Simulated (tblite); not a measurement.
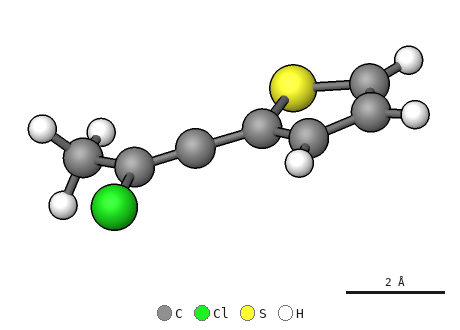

C7H6ClS (multiplicity 2), before the relaxation. Style: ball-and-stick. Shown from a free direction.

Theory: GFN2-xTB geometry optimisation, gas phase in tblite.

```xyz
15

C    -2.9637    0.0266   -1.0670
C    -2.0742    0.1009    0.1029
Cl   -2.7951    0.2605    1.6617
C    -0.7731    0.0493    0.0997
C     0.6502   -0.0203    0.1053
C     1.4450    0.0468    1.2161
C     2.8378   -0.0359    0.8931
C     3.0495   -0.1632   -0.4547
S     1.5761   -0.1870   -1.3308
H    -3.6530   -0.8288   -0.9824
H    -3.5780    0.9385   -1.1453
H    -2.4096   -0.0799   -1.9958
H     1.0565    0.1543    2.2349
H     3.6445   -0.0089    1.6203
H     3.9828   -0.2449   -0.9797
```

### Where does the relaxation end?

After 228 geometry steps the energy has fallen by 0.820 eV. Cl3 moves most after the best rigid fit: 1.91 Å. By element the largest moves are Cl 1.91 Å, H 1.32 Å, S 1.16 Å, C 0.59 Å. Among the contacts that change: C4–C5 1.425 → 1.335 Å, C5–S9 1.717 → 1.779 Å, C2–Cl3 1.725 → 1.786 Å, C6–C7 1.432 → 1.386 Å. Among the angles between lasting bonds that change: C2–C4–C5 179.4° → 171.8°, C1–C2–Cl3 118.1° → 112.6°, Cl3–C2–C4 115.1° → 118.8°.

Final geometry:

```xyz
15

C    -3.0181   -0.3132   -0.8098
C    -1.9561    0.4792   -0.1283
Cl   -2.6049    1.9090    0.7239
C    -0.6905    0.2465   -0.0748
C     0.6361    0.1777    0.0599
C     1.3937   -0.5105    1.0297
C     2.7615   -0.4042    0.8307
C     3.1005    0.3378   -0.2737
S     1.7311    0.9432   -1.1148
H    -3.7607   -0.6406   -0.0842
H    -3.5196    0.3041   -1.5528
H    -2.5804   -1.1806   -1.2965
H     0.9256   -1.0461    1.8344
H     3.4952   -0.8588    1.4732
H     4.0823    0.5645   -0.6387
```

The end point in the same view:

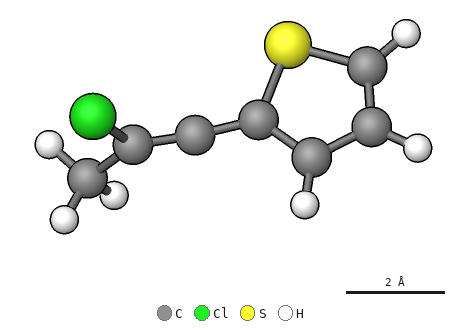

Timing: the GFN2-xTB geometry optimisation behind this (15 atoms in its input) took 2.2 s of wall time on one thread of Arm Neoverse V1, with a peak memory of 0.18 GiB. The host was shared with other jobs, which can slow a run.
